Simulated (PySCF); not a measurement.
**C4H6F2: one change and its effect**

System: C4H6F2.
Method of run 1: TDDFT LDA/def2-SVPD, vertical, gas phase, core orbitals frozen in the response (PySCF 2.14.0).

The geometry comes from this level: PBE0-D3(BJ)/def2-SVP. Text and figures count atoms from 1; the logs count them from 0 in places.

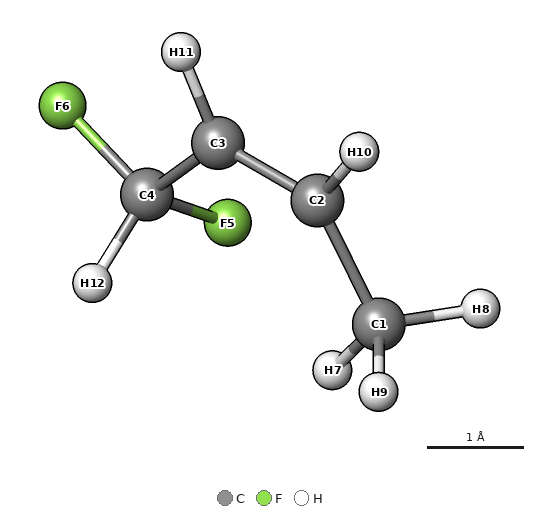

**Figure 1.** The input geometry (ball-and-stick view, seen at a tilt; atoms are numbered from 1 in the order of the input). Bond lengths as drawn: C–C 1.34 to 1.50 Å, C–F 1.35 to 1.36 Å and C–H 1.09 to 1.11 Å.

The input, run 1:
```
{"job": {"kind": "uv", "xc": "LDA", "basis": "def2-SVPD", "ip": true}, "charge": 0, "multiplicity": 1}
C      1.600099    -0.244074     0.021917
C      0.592970     0.779613    -0.381553
C     -0.734931     0.696993    -0.258858
C     -1.474898    -0.459333     0.340543
F     -1.128088    -1.634503    -0.246592
F     -2.803777    -0.288393     0.162000
H      1.149953    -1.131487     0.484107
H      2.172163    -0.582657    -0.857740
H      2.333642     0.190725     0.720596
H      0.995393     1.695023    -0.831478
H     -1.372565     1.522783    -0.587334
H     -1.294284    -0.573538     1.426026
```

The first line tells a small driver script what to run in PySCF; the rest is the geometry in Å.

Launched with:
```bash
OMP_NUM_THREADS=1 python <driver script> task.json out
```

Hardware: 1 CPU thread, shared host.

Output (run 1):
```
coarse grid: 10240 points
cycle   1  E = -352.6079156266  dE =  4.904e-01  |g| = 6.534e-01  |ddm| = 6.616e+00
cycle   2  E = -352.4459538355  dE =  1.620e-01  |g| = 1.141e+00  |ddm| = 2.237e+00
cycle   3  E = -352.6935995708  dE = -2.476e-01  |g| = 1.506e-01  |ddm| = 1.386e+00
cycle   4  E = -352.6976509268  dE = -4.051e-03  |g| = 7.271e-02  |ddm| = 2.725e-01
cycle   5  E = -352.6988574936  dE = -1.207e-03  |g| = 2.758e-02  |ddm| = 1.116e-01
cycle   6  E = -352.6990419495  dE = -1.845e-04  |g| = 5.288e-03  |ddm| = 5.130e-02
cycle   7  E = -352.6990489826  dE = -7.033e-06  |g| = 8.156e-04  |ddm| = 1.543e-02
final grid: 100272 points
cycle   8  E = -352.7450902687  dE = -4.733e-05  |g| = 4.627e-03  |ddm| = 1.357e-01
cycle   9  E = -352.7450809469  dE =  9.322e-06  |g| = 8.600e-03  |ddm| = 1.708e-02
cycle  10  E = -352.7450941442  dE = -1.320e-05  |g| = 5.599e-04  |ddm| = 1.008e-02
cycle  11  E = -352.7450941921  dE = -4.793e-08  |g| = 2.583e-04  |ddm| = 1.102e-03
cycle  12  E = -352.7450942074  dE = -1.529e-08  |g| = 5.635e-05  |ddm| = 4.846e-04
cycle  13  E = -352.7450942077  dE = -2.892e-10  |g| = 3.952e-05  |ddm| = 1.069e-04
cycle  14  E = -352.7450942081  dE = -3.420e-10  |g| = 8.854e-06  |ddm| = 5.892e-05
converged SCF energy = -352.7450942081

Static polarisability (au): isotropic 54.985, principal 43.271 51.729 69.955

Singlet excitations
state   eV       nm        f      main configurations
  1   6.3550    195.1   0.03836   H-1->L 0.81, H->L 0.16
  2   6.6845    185.5   0.16320   H->L 0.45, H->L+1 0.32, H-1->L 0.17
  3   7.0257    176.5   0.12960   H->L+1 0.64, H->L 0.24
  4   7.4480    166.5   0.03706   H->L+2 0.92
  5   7.5756    163.7   0.00830   H-2->L 0.97
  6   7.8121    158.7   0.02147   H->L+3 0.99
  7   7.8612    157.7   0.00217   H-3->L 0.95
  8   7.9720    155.5   0.00524   H-1->L+1 0.99
  9   8.1149    152.8   0.00352   H-4->L 0.95
 10   8.2830    149.7   0.02083   H->L+4 0.92

Triplet excitations (Tamm-Dancoff, eV): 4.5057 6.1214 6.7918 7.2944
Vertical ionisation energy (delta-SCF) = 10.1788 eV
Vertical electron affinity (delta-SCF) = -1.0832 eV
```

For run 2 the input was changed thus:
```diff
-"xc": "LDA"
+"xc": "wB97X-D"
```

Predict how the results change.

The total energies belong to different methods, so their difference says nothing on which is more stable or more accurate. The HOMO goes from −6.86 to −9.71 eV. The LUMO goes from −1.67 to 1.40 eV. The lowest excitation goes from 6.36 to 7.15 eV. The strongest computed line goes from 6.68 to 7.15 eV (the strongest in each run, whichever transition that is). The functional changes from LDA to wB97X-D. Exact exchange removes part of the self-interaction error of semilocal functionals, which pushes filled and empty levels apart. The SCF takes 12 iterations against 14.

Output (run 2):
```
coarse grid: 10240 points
cycle   1  E = -355.2055048556  dE =  7.446e-01  |g| = 6.851e-01  |ddm| = 5.465e+00
cycle   2  E = -355.2056366951  dE = -1.318e-04  |g| = 7.538e-01  |ddm| = 1.608e+00
cycle   3  E = -355.2951465058  dE = -8.951e-02  |g| = 5.582e-02  |ddm| = 7.997e-01
cycle   4  E = -355.2957151106  dE = -5.686e-04  |g| = 2.162e-02  |ddm| = 1.121e-01
cycle   5  E = -355.2958294476  dE = -1.143e-04  |g| = 5.540e-03  |ddm| = 5.156e-02
cycle   6  E = -355.2958365955  dE = -7.148e-06  |g| = 1.900e-03  |ddm| = 1.211e-02
final grid: 100272 points
cycle   7  E = -355.3458789496  dE = -1.100e-04  |g| = 7.209e-03  |ddm| = 1.766e-01
cycle   8  E = -355.3458785166  dE =  4.330e-07  |g| = 8.234e-03  |ddm| = 2.646e-02
cycle   9  E = -355.3458891949  dE = -1.068e-05  |g| = 4.101e-04  |ddm| = 6.821e-03
cycle  10  E = -355.3458892431  dE = -4.821e-08  |g| = 2.806e-04  |ddm| = 2.648e-03
cycle  11  E = -355.3458892616  dE = -1.842e-08  |g| = 5.407e-05  |ddm| = 6.239e-04
cycle  12  E = -355.3458892624  dE = -7.877e-10  |g| = 2.400e-05  |ddm| = 1.715e-04
converged SCF energy = -355.3458892624

Static polarisability (au): isotropic 52.200, principal 41.515 48.629 66.456

Singlet excitations
state   eV       nm        f      main configurations
  1   7.1517    173.4   0.38260   H->L 0.93
  2   7.6644    161.8   0.04099   H-1->L 0.67, H->L+1 0.19
  3   7.7071    160.9   0.01863   H->L+1 0.59, H-1->L 0.25, H->L+2 0.10
  4   8.4578    146.6   0.01861   H->L+2 0.71, H->L+1 0.15
  5   8.8348    140.3   0.00087   H-3->L 0.51, H-2->L 0.40
  6   8.9230    138.9   0.02855   H->L+3 0.81
  7   9.1544    135.4   0.00576   H-2->L 0.51, H-3->L 0.35
  8   9.4557    131.1   0.01329   H->L+5 0.69, H->L+4 0.11
  9   9.6172    128.9   0.00416   H->L+4 0.78, H->L+5 0.10
 10   9.7445    127.2   0.00850   H-1->L+1 0.81

Triplet excitations (Tamm-Dancoff, eV): 4.3187 7.2633 7.6236 8.3503
Vertical ionisation energy (delta-SCF) = 10.0770 eV
```

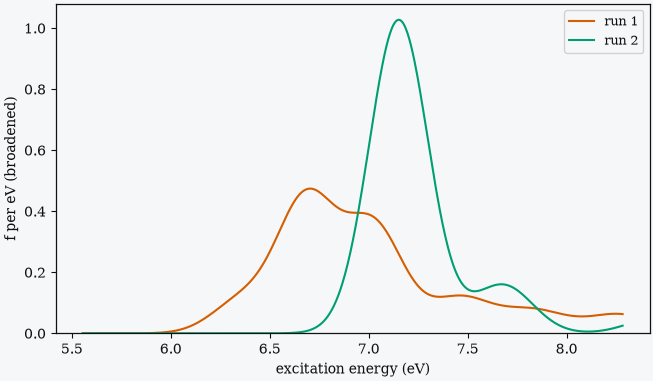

**Figure 2.** Absorption of the two runs from their computed states, each broadened by a Gaussian of 0.35 eV full width; the range ends where the shorter list of states ends.

The two runs side by side:

| quantity | run 1 | run 2 |
| --- | --- | --- |
| outcome | converged | converged |
| total energy (hartree) | −352.745094 | −355.345889 |
| HOMO (eV) | −6.86 | −9.71 |
| LUMO (eV) | −1.67 | 1.40 |
| dipole moment (D) | 2.59 | 2.61 |
| lowest excitation (eV) | 6.36 | 7.15 |
| SCF iterations | 14 | 12 |
| strongest computed line (eV) | 6.68 | 7.15 |
| basis functions | 174 | 174 |
| wall time (shared host) | 96 s | 76 s |

Hardware used for the timed runs behind this: one thread of Arm Neoverse N1. The machines were shared with other jobs.
